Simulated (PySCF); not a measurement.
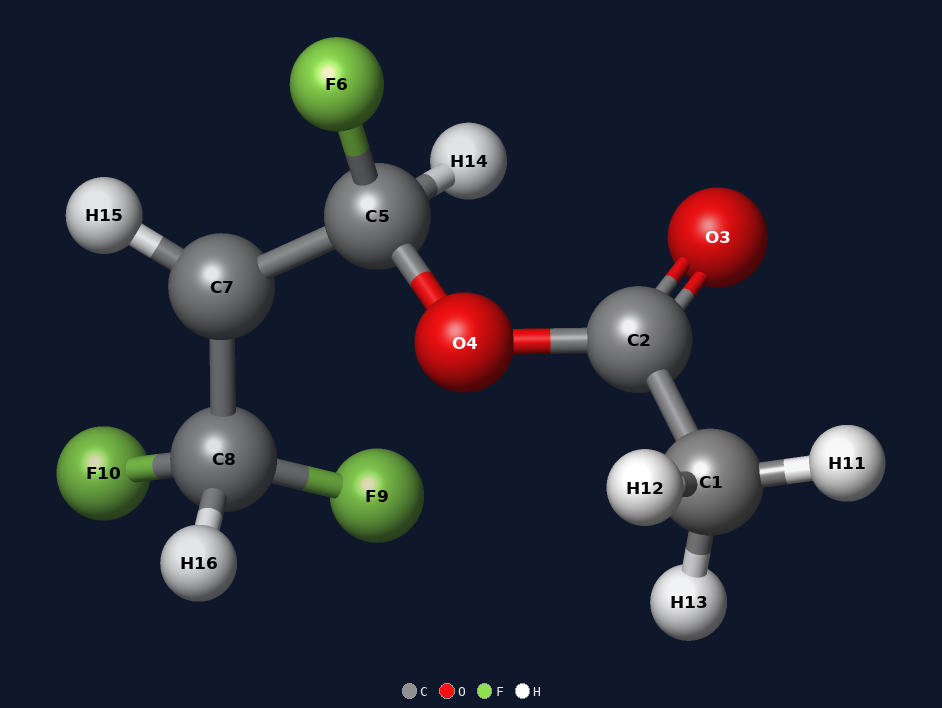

Charge 0, doublet. Computed geometry: GFN2-xTB optimisation. No frequency run is at hand to confirm it as a minimum. Level of theory: UKS B3LYP, pcH-1 on C F H O, non-relativistic (PySCF 2.14.0). Fermi-contact and spin-dipolar terms alone, no spin-orbit part.

Which nucleus has the largest dipolar (anisotropic) hyperfine coupling?

13C at C7: principal values −81.8, −81.3, 163.1 MHz.

List the isotropic and dipolar parts for the nuclei with the largest dipolar parts, one of each equivalent set.

| atom | isotope | a_iso (MHz) | dipolar part (MHz) |
| --- | --- | --- | --- |
| C7 | 13C | 87.9 | −81.8, −81.3, 163.1 |
| F9 | 19F | 105.5 | −32.9, −32.2, 65.0 |
| F10 | 19F | 82.0 | −24.8, −24.1, 48.8 |
| H15 | 1H | −65.9 | −38.7, −1.1, 39.7 |
| F6 | 19F | 44.3 | −18.7, −17.9, 36.6 |
| O4 | 17O | −19.5 | −8.1, 3.9, 4.2 |
| H14 | 1H | 115.2 | −6.7, −1.4, 8.1 |
| H16 | 1H | 94.9 | −6.2, −1.7, 8.0 |

Cost: the PySCF run behind this (16 atoms in its input) needed 1.7 min of wall time on one thread of Arm Neoverse V1, with a peak memory of 1.1 GiB. The host was shared with other jobs, which can slow a run.
